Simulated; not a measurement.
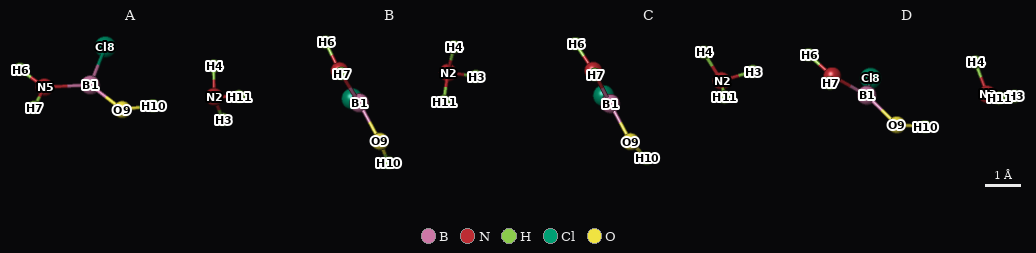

4 geometries from one relaxation of BN₂H₆OCl, in shuffled order. The picture is a ball-and-stick view, seen at a tilt.

The run was meant to prepare an end point of a later path (reaction) calculation, from a guessed geometry; whether the relaxed structure still is that end point isn't judged here.

These are results of an electronic-structure code, RHF/6-31G*, not measurements. Settings: no spin polarisation; force threshold 0.03 eV/Å; at most 50 steps.

> Order the frames from highest to lowest energy.

B, C, D, A. They are steps 0, 23, 30, 40, at +0.483 eV, +0.358 eV, +0.176 eV relative to the last. The largest move after the best rigid fit is that of H10, 1.98 Å. Largest moves by element: H 1.98 Å, Cl 1.75 Å, N 1.17 Å, O 1.03 Å, B 0.70 Å. Some distances before and after: B1–O9 1.382 → 1.335 Å, N2–H11 1.025 → 1.003 Å, B1–Cl8 1.800 → 1.820 Å, O9–H10 0.947 → 0.962 Å. Among the angles between lasting bonds that change: B1–O9–H10 112.9° → 116.9°, N5–B1–Cl8 119.9° → 117.1°. After 34 accepted moves (40 points after the start) the energy has fallen by 0.483 eV. Largest force component: 1.1 eV/Å at the start, 0.012 eV/Å at the end. The line search rejected the trial steps at points 7, 9, 12, 21, 22, 36 of the run, counted from 0. The forces were under the threshold at step 8 (counted from 0), but the run went on from there.

Limits of the set-up: the start holds two separate molecules, 2.2 Å apart at their closest, whose relative position is a soft coordinate and is computed without a dispersion correction; Hartree-Fock leaves out electron correlation.

The run behind this (11 atoms in its input) took 1.9 min (wall time) on one thread of Arm Neoverse V1, with a peak memory of 0.17 GiB. Command: `dft run input.yaml --threads 1 --pin off --max-ram 2048MiB --backend cpu --events-out ev --progress --plain --runs-dir out`. The host was shared, and the program was a development build.
